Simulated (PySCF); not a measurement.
Excited-state calculation of C2H11N3Si2

System: C2H11N3Si2.
Method: TDDFT LDA/MINI, vertical, gas phase, core orbitals frozen in the response (PySCF 2.14.0).

The geometry comes from this level: GFN2-xTB. It belongs to a series of runs on one base structure; here: LDA/MINI; 1 states; guess huckel.

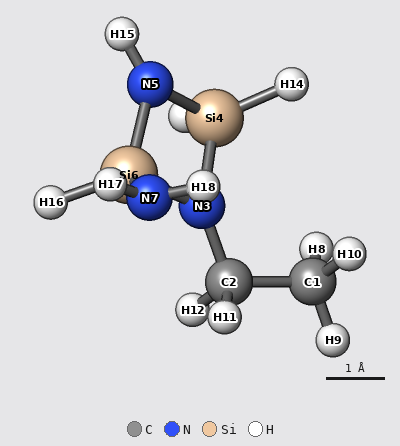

**Figure 1.** The structure (ball-and-stick view, seen at an oblique angle; atoms are numbered from 1 in the order of the input). Bond lengths as drawn: C–C 1.52 Å, C–H 1.09 to 1.10 Å, C–N 1.43 Å, H–N 1.00 to 1.01 Å, H–Si 1.46 Å and N–Si 1.72 to 1.75 Å.

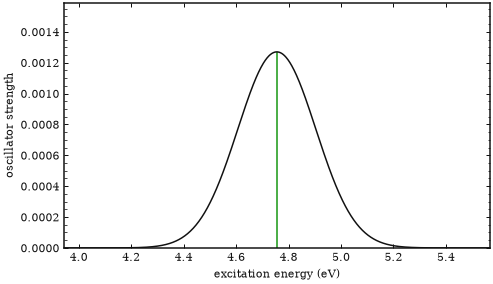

**Figure 2.** Computed excitations as sticks (degenerate states added up, dark ones marked on the axis), with a Gaussian envelope of 0.35 eV full width at half maximum, scaled to the tallest. Of the 1 states the lowest lies at 4.76 eV (f = 0.001); the strongest line is at 4.76 eV, or 261 nm (f = 0.001).

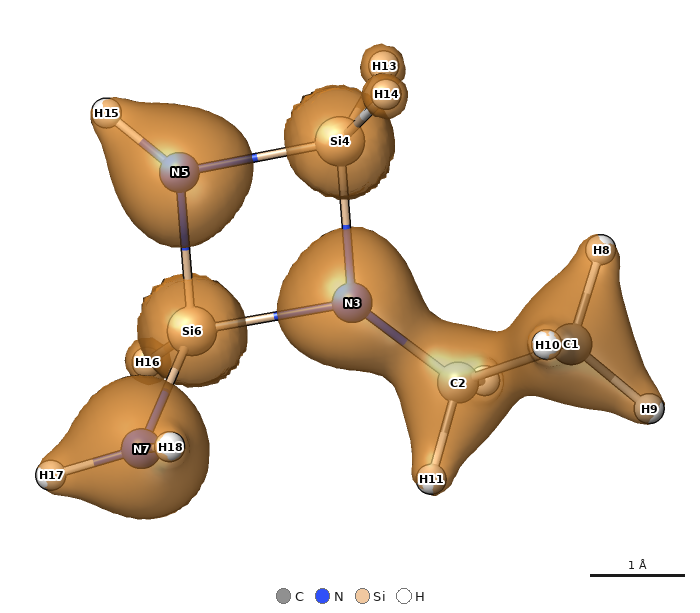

**Figure 3.** Isosurface of the electron density at 1 e/Å³ (orange), seen face on. At this value the surface falls into eight separate pieces. It is pinched off along the Si–N (1.72 Å) contacts. On the grid the lowest density along these lines, outside the cores, is 1.5 e/Å³ (C–N, 1.43 Å), 1.4 e/Å³ (C–C, 1.52 Å), 0.68 e/Å³ (Si–N, 1.72 Å) and 1.6 e/Å³ (N–H, 1.00 Å).

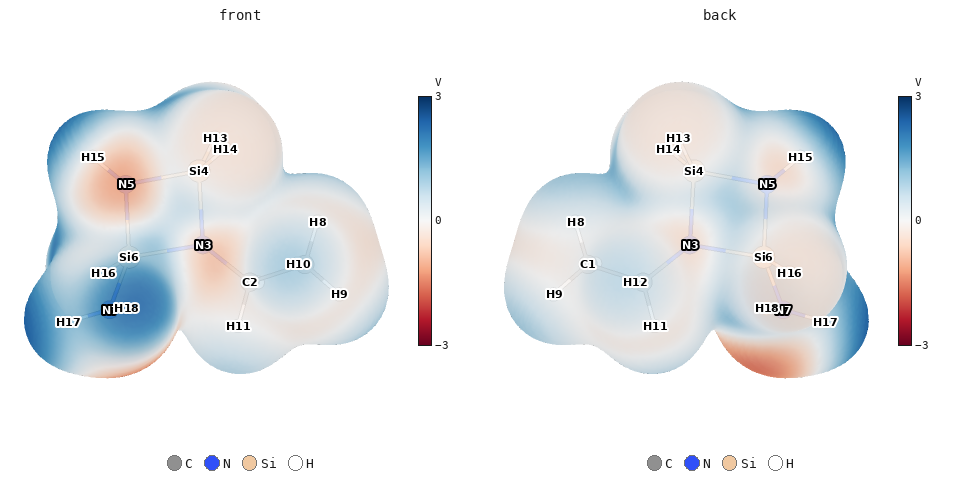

**Figure 4.** The electrostatic potential painted on the density surface at 0.004 e/bohr³, seen at a tilt and from behind; red is negative and blue positive. Its dipole moment is 2.19 D.

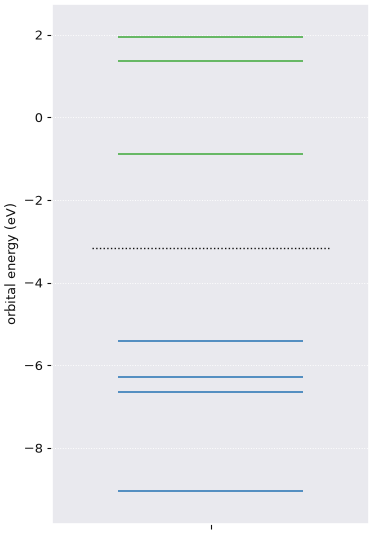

**Figure 5.** Orbital energies near the frontier; the dotted line parts filled from empty levels, and levels within 0.02 eV of each other stand side by side. Highest filled −5.42 eV, lowest empty −0.90 eV, 4.52 eV apart.

The input that produced these results follows, with the program's output.

The input
```
{"job": {"kind": "uv", "xc": "LDA", "basis": "MINI", "nstates": 1, "ntriplets": 0, "tda": false, "scf": {"guess": "huckel"}}, "charge": 0, "multiplicity": 1}
C     -2.279467    -0.065376    -0.968673
C     -1.144469    -0.924826    -0.425593
N     -0.125348    -0.128312     0.192188
Si    -0.210524     1.262896     1.228046
N      1.515085     1.052612     1.320544
Si     1.565890    -0.460621     0.450410
N      2.404891    -0.631803    -1.038827
H     -2.761784     0.466416    -0.151607
H     -3.017494    -0.683731    -1.474828
H     -1.886556     0.666768    -1.669433
H     -0.687847    -1.495690    -1.241410
H     -1.560237    -1.652619     0.290554
H     -0.925373     1.050976     2.487705
H     -0.599741     2.506940     0.566285
H      2.181908     1.479824     1.935702
H      1.911720    -1.622493     1.261301
H      3.383709    -0.860665    -1.011527
H      2.226879     0.046022    -1.762493
```

The first line tells a small driver script what to run in PySCF; the rest is the geometry in Å.

Command:
```bash
OMP_NUM_THREADS=1 python <driver script> task.json out
```

Output
```
final grid: 138336 points
cycle   1  E = -812.1719396647  dE =  2.333e+00  |g| = 3.212e+00  |ddm| = 1.025e+01
cycle   2  E = -786.2163154149  dE =  2.596e+01  |g| = 4.071e+00  |ddm| = 1.963e+01
cycle   3  E = -775.4281173055  dE =  1.079e+01  |g| = 5.200e+00  |ddm| = 2.767e+01
cycle   4  E = -813.3383600000  dE = -3.791e+01  |g| = 2.082e+00  |ddm| = 1.830e+01
cycle   5  E = -816.4411241805  dE = -3.103e+00  |g| = 8.600e-01  |ddm| = 9.180e+00
cycle   6  E = -816.1152021331  dE =  3.259e-01  |g| = 1.380e+00  |ddm| = 3.478e+00
cycle   7  E = -816.5288235866  dE = -4.136e-01  |g| = 7.002e-01  |ddm| = 1.624e+00
cycle   8  E = -816.6075617810  dE = -7.874e-02  |g| = 4.830e-01  |ddm| = 4.692e-01
cycle   9  E = -816.6401826538  dE = -3.262e-02  |g| = 3.616e-01  |ddm| = 3.264e-01
cycle  10  E = -816.6774026427  dE = -3.722e-02  |g| = 1.264e-01  |ddm| = 5.258e-01
cycle  11  E = -816.6824308168  dE = -5.028e-03  |g| = 2.795e-02  |ddm| = 2.277e-01
cycle  12  E = -816.6826893011  dE = -2.585e-04  |g| = 5.120e-03  |ddm| = 5.974e-02
cycle  13  E = -816.6826983147  dE = -9.014e-06  |g| = 2.126e-03  |ddm| = 1.405e-02
cycle  14  E = -816.6826996751  dE = -1.360e-06  |g| = 3.613e-04  |ddm| = 4.363e-03
cycle  15  E = -816.6826997327  dE = -5.755e-08  |g| = 1.375e-04  |ddm| = 1.173e-03
cycle  16  E = -816.6826997388  dE = -6.169e-09  |g| = 2.368e-05  |ddm| = 2.831e-04
cycle  17  E = -816.6826997390  dE = -1.785e-10  |g| = 6.210e-06  |ddm| = 5.244e-05
converged SCF energy = -816.6826997390

Static polarisability (au): isotropic 59.240, principal 47.093 57.669 72.957

Singlet excitations
state   eV       nm        f      main configurations
  1   4.7553    260.7   0.00127   H->L 0.99
```

Key numbers

| quantity | value |
| --- | --- |
| outcome | converged |
| total energy | −816.682700 hartree |
| HOMO | −5.42 eV |
| LUMO | −0.90 eV |
| dipole moment | 2.19 D |
| mean polarisability | 59.24 a.u. |
| lowest excitation | 4.76 eV |
| hardware | 1 CPU thread, shared host |
| wall time | 12 s |
| peak memory | 0.27 GiB |

Notes

Settings chosen away from the usual ones: LDA/MINI; 1 states; guess huckel.

Hardware: one thread of Arm Neoverse V2. The machine was shared with other jobs.
